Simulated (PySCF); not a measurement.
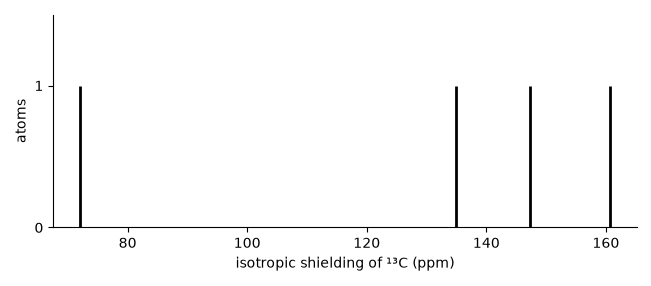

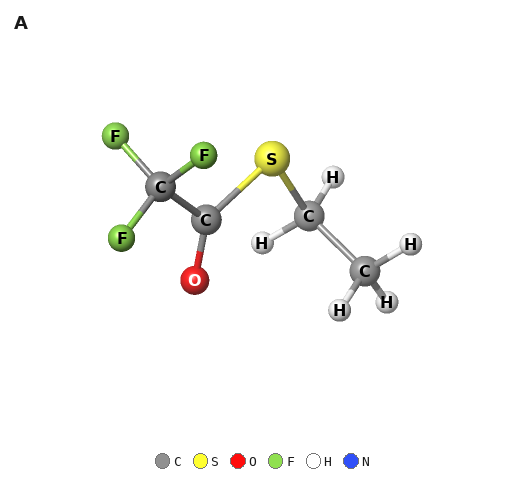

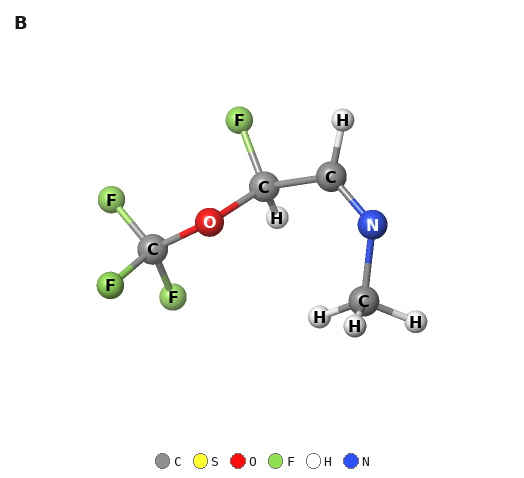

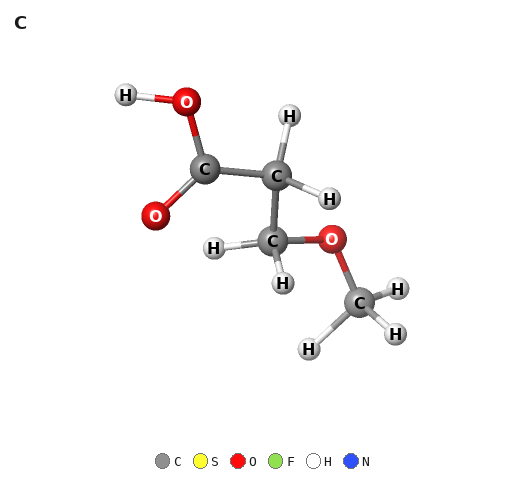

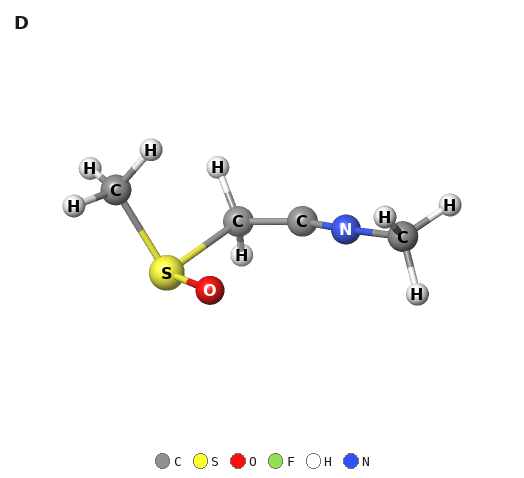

The sticks are computed shieldings of one of the molecules, for one fixed geometry (GFN2-xTB) with near-equal lines merged to their mean. Low shielding means a high chemical shift. Method: GIAO PBE0/pcSseg-1 NMR shielding, non-relativistic, gas phase (PySCF 2.14.0).

**Which molecule gives this pattern?**

D, `C[N+]#CC[S@](C)=O`. Its 4 C atoms give lines at 72.0, 135.0, 147.3, 160.7 ppm.

Cost: 4 timed runs behind this (PBE0/pcSseg-1 NMR shielding; inputs of 14 to 15 atoms) needed 13 to 48 s of wall time each, on one thread (processor not recorded).
